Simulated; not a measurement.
## Zr: geometry relaxation (part 1 of 2)

System: Zr (3 atoms in the cell).
Method: DFT PBE, scalar-relativistic, plane waves, PAW, no spin polarisation.

The structure was built on a prototype by a generator; it need not be a known phase. Figures and captions count atoms from 1; the log counts them from 0 in places.

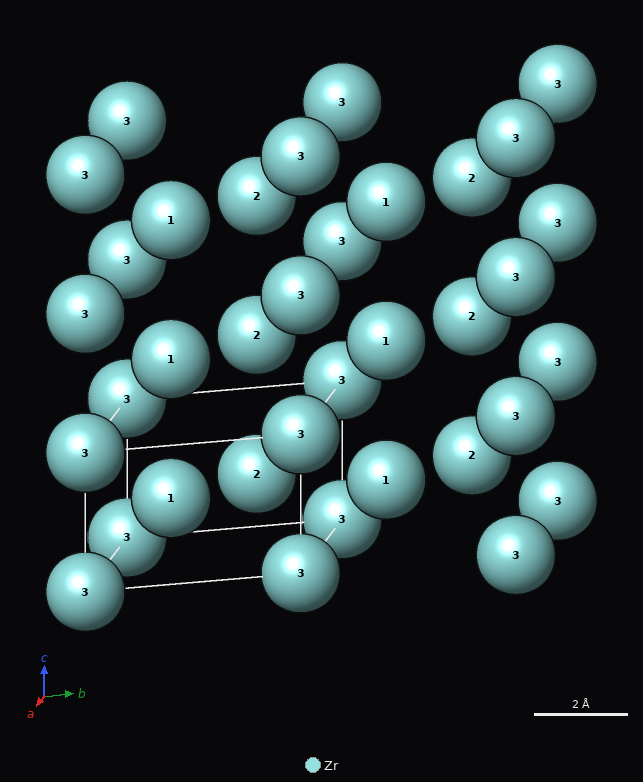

The input geometry (spheres-only view of the cell of the calculation, repeated 1 × 2 × 3, seen slightly off an axis; atoms are numbered from 1 in the order of the input).

The input:
```yaml
crystal:
  lattice:
    - [4.9512065781, 0.0, 0.0]
    - [-2.4756032891, 4.287870676, 0.0]
    - [0.0, 0.0, 3.105272128]
  atoms:
    - { symbol: Zr, position: [0.6666666667, 0.3333333333, 0.5] }
    - { symbol: Zr, position: [0.3333333333, 0.6666666667, 0.5] }
    - { symbol: Zr, position: [0.0, 0.0, 0.0] }
basis:
  ecutwfc: 420
kpoints:
  mp_grid: { grid: [12, 12, 14] }
hamiltonian:
  xc: pbe
scf:
  occupations: { method: fermi_dirac, width: 0.1 }
output:
  forces: true
  stress: true
  eigenvalues: true
  write_density: true
  write_potential: true
  elf: true
  volumetric_format: npy
relax:
  adjacent_minimum: "off"
  f_tol: 0.002
  max_steps: 60
  cell: { stress_tol: 0.02, p_target: 5.19 }
```

Hardware: 1 thread of Intel Xeon @ 2.50GHz (Skylake/Cascade Lake), 189 GiB of memory available, shared host.

Run as:
```bash
dft run input.yaml --threads 1 --pin off --max-ram 2560MiB --backend cpu --events-out ev --progress --plain --runs-dir out
```

Log:
```
Engine: dft, x86_64-unknown-linux-gnu
Pseudopotentials: kind: paw
Pseudopotential: Zr, paw, valence charge 12, recommended cutoff 420 eV (normal), Zr.paw
Functional definition: PBE
  parameter kappa = 0.804
  parameter beta = 0.06672455060314922
  exchange = pbe_x(kappa = kappa, mu = beta*pi^2/3)
  correlation = pbe_c(beta = beta)
Crystal: 3 atoms, lattice volume = 65.925 Å³
Basis set: ecut = 420 eV, 1301 PW (Γ), exchange–correlation on 72×72×48 points (8 copies of the dense FFT grid, shifted against one another)
Bands: 22, of which v1, the nominal top of the filled ones, is band 18 counted from 1 (17 counted from 0)
Symmetry: 24 space group operations
Space group: P6/mmm (ITA 191), of the structure as read, at distance tolerance 4.0e-5 Å
k-points: 152 of 2016
Non-local potential: Zr, projectors of the file, l = 0: 3, l = 1: 2, l = 2: 2, l = 3: 2
PAW form: soft (Blöchl's): semilocal exchange-correlation on the pseudo side does not see the compensation charge
PAW one-centre angular grid: Zr, 590 points (default); XC on 64 Gauss nodes
Initial density: superposition of atomic densities (neutral atoms: chi_scale 0, normalization atom), corrected by the library's trained network
Initial wavefunctions: pseudopotential atomic-orbital guess
Functional: x = pbe(κ = 0.804, μ = 0.2195149727645171), c = pbe(β = 0.06672455060314922)
SCF iter   1: F=—  HF=-12551.522599 eV  |F-HF|=—  |Δ(HF+E_count)|=         —  Δρ=8.94e-3  dr2=1.47e-1  ethr=1.77e-3  ⟨swp⟩=4.1  Hψ=12005  notcnv=0
preconditioner: auto → none  [metal: Δε(μ)=0.002 eV  Ē_g=2.760 eV  σ=0.100 eV  W_gap=0.01  n_scr=8 (ndim 8)  ℏωp=15.8 eV  f_vac=0.000  D(μ)=2.61/eV (n_scr^D=26)  sad-step TF]
SCF iter   2: F=—  HF=-12551.512045 eV  |F-HF|=—  |Δ(HF+E_count)|=   1.06e-2  Δρ=6.39e-3  dr2=7.84e-2  ethr=4.09e-4  ⟨swp⟩=1.0  Hψ=4560  notcnv=0
SCF iter   3: F=—  HF=-12551.501181 eV  |F-HF|=—  |Δ(HF+E_count)|=   1.09e-2  Δρ=1.02e-3  dr2=5.11e-4  ethr=2.18e-4  ⟨swp⟩=2.0  Hψ=4375  notcnv=0
SCF iter   4: F=—  HF=-12551.501258 eV  |F-HF|=—  |Δ(HF+E_count)|=   7.69e-5  Δρ=2.72e-4  dr2=1.11e-4  ethr=1.42e-6  ⟨swp⟩=2.5  Hψ=5474  notcnv=0
SCF iter   5: F=—  HF=-12551.501241 eV  |F-HF|=—  |Δ(HF+E_count)|=   1.65e-5  Δρ=6.74e-5  dr2=2.61e-6  ethr=3.07e-7  ⟨swp⟩=2.1  Hψ=4340  notcnv=0
SCF iter   6: F=—  HF=-12551.501237 eV  |F-HF|=—  |Δ(HF+E_count)|=   4.75e-6  Δρ=1.78e-5  dr2=3.07e-7  ethr=7.24e-9  ⟨swp⟩=2.6  Hψ=6398  notcnv=0
SCF iter   7: F=-12551.501237 eV  HF=-12551.501237 eV  |F-HF|=1.01e-9  |Δ(HF+E_count)|=   3.61e-9  Δρ=5.27e-6  dr2=7.74e-9  ethr=2.78e-10  ⟨swp⟩=7.0  Hψ=19382  notcnv=0
the search or the solves at the SCF's close seem to have found levels that the self-consistency loop had missed (the run counts 4). By its estimate they hold 1.86e-9 electrons. The energies and the density leave them out; if the run goes on with those levels, later outputs use occupations computed again with them
SCF 1 converged in 7 iterations: F = -12551.501237 eV  dr2 = 7.74e-9
  greatest PAW one-centre occupation: 0.996 electrons in one spin orbital (limit 2), on the Zr atom at site 1 (counted from 0), in its partial waves of l = 0
relax step   1: F+E_penalty+E_count = -12551.50123656 eV  Δ(F+E_penalty+E_count) = +0.000e0 eV  max|allowed force component| = 5.551e-17 eV/Å  Δτ_max = 0.0000 Å  P = +5.305 GPa  Ω = 65.925 Å³  (7 SCF iters, dr2 threshold 1.00e-7 eV, accepted)
Crystal: 3 atoms, lattice volume = 66.012 Å³
Initial density: handed on by an earlier stage of this run
Initial wavefunctions: those handed on with the density
iter 1 solved again at ethr=2.41e-6 eV; its pass at ethr=3.10e-3 eV (dr2=8.66e-4 eV) is discarded
SCF iter   1: F=—  HF=-12551.504496 eV  |F-HF|=—  |Δ(HF+E_count)|=         —  Δρ=8.42e-4  dr2=9.22e-4  ethr=2.41e-6  ⟨swp⟩=1.6  Hψ=18964  notcnv=0
preconditioner: auto → none  [metal: Δε(μ)=0.008 eV  Ē_g=2.746 eV  σ=0.100 eV  W_gap=0.02  n_scr=8 (ndim 8)  ℏωp=15.8 eV  f_vac=0.000  D(μ)=2.89/eV (n_scr^D=26)]
SCF iter   2: F=—  HF=-12551.504318 eV  |F-HF|=—  |Δ(HF+E_count)|=   1.78e-4  Δρ=2.50e-4  dr2=2.96e-5  ethr=2.41e-6  ⟨swp⟩=2.0  Hψ=4020  notcnv=0
SCF iter   3: F=—  HF=-12551.504307 eV  |F-HF|=—  |Δ(HF+E_count)|=   1.16e-5  Δρ=8.56e-5  dr2=3.93e-6  ethr=8.22e-8  ⟨swp⟩=2.1  Hψ=4234  notcnv=0
iter 4 did not close the SCF: its close was put off for the readings that it lacked (scf_convergence_deferred on its scf_iter line)
SCF iter   4: F=-12551.504307 eV  HF=-12551.504307 eV  |F-HF|=7.41e-8  |Δ(HF+E_count)|=   8.13e-8  Δρ=2.93e-5  dr2=1.82e-7  ethr=1.09e-8  ⟨swp⟩=2.0  Hψ=4000  notcnv=0
iter 5 did not close the SCF: its close was put off for the readings that it lacked (scf_convergence_deferred on its scf_iter line)
SCF iter   5: F=-12551.504307 eV  HF=-12551.504307 eV  |F-HF|=1.28e-9  |Δ(HF+E_count)|=   8.56e-8  Δρ=2.83e-6  dr2=2.69e-9  ethr=5.05e-10  ⟨swp⟩=2.3  Hψ=5290  notcnv=0
SCF iter   6: F=-12551.504307 eV  HF=-12551.504307 eV  |F-HF|=3.09e-11  |Δ(HF+E_count)|=   1.40e-9  Δρ=2.72e-7  dr2=4.24e-11  ethr=7.48e-12  ⟨swp⟩=4.3  Hψ=18495  notcnv=0
SCF 2 converged in 6 iterations: F = -12551.504307 eV  dr2 = 4.24e-11
relax step   2: F+E_penalty+E_count = -12551.50430664 eV  Δ(F+E_penalty+E_count) = -3.070e-3 eV  max|allowed force component| = 7.401e-17 eV/Å  Δτ_max = 0.0000 Å  P = +5.165 GPa  Ω = 66.012 Å³  energy of the carried Pulay correction = -1.573e-5 eV  (6 SCF iters, dr2 threshold 3.00e-7 eV, accepted)
Crystal: 3 atoms, lattice volume = 66.003 Å³
iter 1 solved again at ethr=3.91e-7 eV; its pass at ethr=3.10e-3 eV (dr2=1.41e-4 eV) is discarded
SCF iter   1: F=—  HF=-12551.504552 eV  |F-HF|=—  |Δ(HF+E_count)|=         —  Δρ=3.73e-4  dr2=1.77e-4  ethr=3.91e-7  ⟨swp⟩=2.1  Hψ=18160  notcnv=0
preconditioner: auto → none  [metal: Δε(μ)=0.011 eV  Ē_g=2.749 eV  σ=0.100 eV  W_gap=0.03  n_scr=8 (ndim 8)  ℏωp=15.8 eV  f_vac=0.000  D(μ)=2.85/eV (n_scr^D=26)]
SCF iter   2: F=—  HF=-12551.504512 eV  |F-HF|=—  |Δ(HF+E_count)|=   3.96e-5  Δρ=1.10e-4  dr2=5.50e-6  ethr=3.91e-7  ⟨swp⟩=2.0  Hψ=4149  notcnv=0
SCF iter   3: F=—  HF=-12551.504511 eV  |F-HF|=—  |Δ(HF+E_count)|=   1.30e-6  Δρ=3.78e-5  dr2=7.44e-7  ethr=1.53e-8  ⟨swp⟩=2.0  Hψ=4176  notcnv=0
iter 4 did not close the SCF: its close was put off for the readings that it lacked (scf_convergence_deferred on its scf_iter line)
SCF iter   4: F=-12551.504511 eV  HF=-12551.504511 eV  |F-HF|=1.12e-8  |Δ(HF+E_count)|=   1.30e-8  Δρ=1.23e-5  dr2=3.53e-8  ethr=2.07e-9  ⟨swp⟩=2.0  Hψ=4451  notcnv=0
iter 5 did not close the SCF: its close was put off for the readings that it lacked (scf_convergence_deferred on its scf_iter line)
SCF iter   5: F=-12551.504511 eV  HF=-12551.504511 eV  |F-HF|=9.09e-11  |Δ(HF+E_count)|=   1.42e-8  Δρ=1.32e-6  dr2=7.31e-10  ethr=9.79e-11  ⟨swp⟩=2.3  Hψ=5616  notcnv=0
SCF iter   6: F=-12551.504511 eV  HF=-12551.504511 eV  |F-HF|=7.28e-12  |Δ(HF+E_count)|=  2.04e-10  Δρ=1.61e-7  dr2=1.16e-11  ethr=2.03e-12  ⟨swp⟩=3.9  Hψ=17465  notcnv=0
SCF 3 converged in 6 iterations: F = -12551.504511 eV  dr2 = 1.16e-11
relax step   3: F+E_penalty+E_count = -12551.50451071 eV  Δ(F+E_penalty+E_count) = -2.041e-4 eV  max|allowed force component| = 4.934e-17 eV/Å  Δτ_max = 0.0000 Å  P = +5.175 GPa  Ω = 66.003 Å³  energy of the carried Pulay correction = -1.241e-5 eV  (6 SCF iters, dr2 threshold 3.00e-7 eV, accepted)
Initial wavefunctions: pseudopotential atomic-orbital guess (no wavefunctions were taken with the density)
iter 1 solved again at ethr=3.98e-8 eV; its pass at ethr=3.10e-3 eV (dr2=1.43e-5 eV) is discarded
SCF iter   1: F=—  HF=-12551.504530 eV  |F-HF|=—  |Δ(HF+E_count)|=         —  Δρ=5.03e-6  dr2=1.99e-9  ethr=3.98e-8  ⟨swp⟩=3.0  Hψ=22875  notcnv=0
eigensolver tolerance schedule: the retry pair's looser diagonalisation over-reported the residual by 7186.83 of it (diagonalisation noise at 0.10 of the residual, at the tolerance the schedule requests for it); recorded, not acted on — ethr = c·dr2/N_el stays at c = 1.0e-1
preconditioner: auto → none  [metal: Δε(μ)=0.010 eV  Ē_g=2.749 eV  σ=0.100 eV  W_gap=0.02  n_scr=8 (ndim 8)  ℏωp=15.8 eV  f_vac=0.000  D(μ)=2.86/eV (n_scr^D=26)]
SCF iter   2: F=—  HF=-12551.504524 eV  |F-HF|=—  |Δ(HF+E_count)|=   5.45e-6  Δρ=2.44e-6  dr2=4.08e-10  ethr=5.54e-12  ⟨swp⟩=2.8  Hψ=6476  notcnv=0
SCF iter   3: F=—  HF=-12551.504524 eV  |F-HF|=—  |Δ(HF+E_count)|=   1.21e-9  Δρ=2.50e-7  dr2=7.86e-12  ethr=1.13e-12  ⟨swp⟩=2.8  Hψ=6265  notcnv=0
iter 4 did not close the SCF: its close was put off for the readings that it lacked (scf_convergence_deferred on its scf_iter line)
SCF iter   4: F=-12551.504524 eV  HF=-12551.504524 eV  |F-HF|=0.00e0  |Δ(HF+E_count)|=  1.82e-11  Δρ=5.10e-8  dr2=5.68e-13  ethr=1.00e-12  ⟨swp⟩=1.0  Hψ=3344  notcnv=0
iter 5 did not close the SCF: its close was put off for the readings that it lacked (scf_convergence_deferred on its scf_iter line)
SCF iter   5: F=-12551.504524 eV  HF=-12551.504524 eV  |F-HF|=1.82e-12  |Δ(HF+E_count)|=  1.82e-12  Δρ=1.24e-8  dr2=1.88e-13  ethr=1.00e-12  ⟨swp⟩=1.0  Hψ=3344  notcnv=0
iter 6 did not close the SCF: its close was put off for the readings that it lacked (scf_convergence_deferred on its scf_iter line)
SCF iter   6: F=-12551.504524 eV  HF=-12551.504524 eV  |F-HF|=5.46e-12  |Δ(HF+E_count)|=  5.46e-12  Δρ=2.24e-9  dr2=5.68e-15  ethr=1.00e-12  ⟨swp⟩=1.0  Hψ=3344  notcnv=0
iter 7 did not close the SCF: its close was put off for the readings that it lacked (scf_convergence_deferred on its scf_iter line)
SCF iter   7: F=-12551.504524 eV  HF=-12551.504524 eV  |F-HF|=3.64e-12  |Δ(HF+E_count)|=    0.00e0  Δρ=4.98e-10  dr2=3.63e-17  ethr=1.00e-12  ⟨swp⟩=1.0  Hψ=3344  notcnv=0
SCF iter   8: F=-12551.504524 eV  HF=-12551.504524 eV  |F-HF|=0.00e0  |Δ(HF+E_count)|=  3.64e-12  Δρ=9.29e-11  dr2=1.22e-17  ethr=1.00e-12  ⟨swp⟩=1.8  Hψ=7602  notcnv=0
SCF 4 converged in 8 iterations: F = -12551.504524 eV  dr2 = 1.22e-17
relax step   4: F+E_penalty+E_count = -12551.50452440 eV  Δ(F+E_penalty+E_count) = -1.370e-5 eV  max|allowed force component| = 5.243e-17 eV/Å  Δτ_max = 0.0000 Å  P = +5.175 GPa  Ω = 66.003 Å³  stress off target by 1.91e-2 GPa  SCF on the basis re-selected at this cell (its energy is not comparable with the rows above)  (8 SCF iters)
```

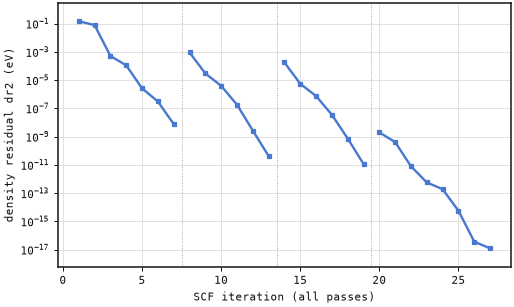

Convergence of the self-consistent field: density residual dr2 against the SCF iteration. The dotted lines part the SCF passes of the relaxation: geometry steps, rejected trials and re-solves on a re-selected basis. The passes take 7, 6, 6 and 8 iterations.

The PBE cell relaxation behind this (3 atoms in its input) needed 1.9 min on one thread of Intel Xeon at 2.5 GHz (Skylake/Cascade Lake). The machine was shared, so the time is rough. The program was a development build.
